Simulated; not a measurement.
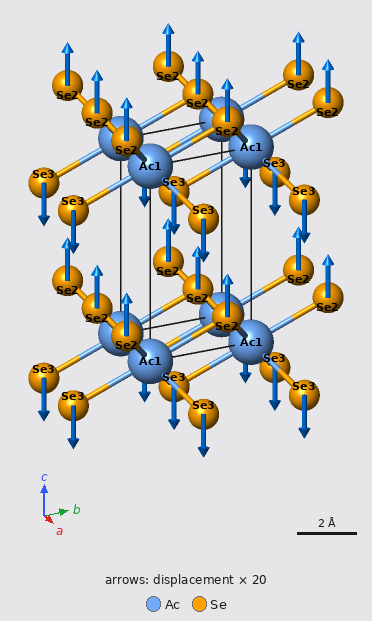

This is a relaxation of a crystal of AcSe2 (built on the CdI2 type) (coarse preliminary run). The starting structure is drawn; blue arrows show the displacements (the part carried along by the change of the cell is left out), magnified 20 times.

Style: ball-and-stick. Shown: the cell of the calculation, slightly off an axis.

Case: volume 43.272 Å^3/atom.

Level of theory: DFT PBE, scalar-relativistic, plane waves, PAW. Settings: plane-wave cutoff 600 eV; k-point mesh 6 × 6 × 4; occupations gaussian; smearing width 0.05 eV; no spin polarisation; cell relaxed at fixed volume; force threshold 0.04 eV/Å; at most 40 steps.

Atoms of which element are displaced furthest, and by how much?

Selenium: up to 0.076 Å, against 0.000 Å for actinium.

What did the optimiser do to the structure, and how much energy did it gain?

The largest moves relative to the cell, 0.076 Å, are those of Se2 and Se3. Se2 goes along +c. Ac stays in place. The drawn cell changes at constant volume: a = b 4.682 → 4.771 Å (+1.9 %), c 6.838 → 6.585 Å (−3.7 %). Near-neighbour distances that change, for instance: Ac1–Se2 3.061 → 3.117 Å. The space group stays P-3m1 (No. 164). After 3 accepted moves (4 points after the start) the energy has fallen by 13.4 meV per atom. Largest force component: 0.29 eV/Å at the start, 0.0083 eV/Å at the end. The pressure goes from 1.23 to −0.65 GPa. The SCF was repeated once at an unchanged geometry on a basis and grid sized afresh for the cell, which shifted the energy by less than 0.05 meV per atom at most. The run took about 2.4 core-minutes on a shared host.
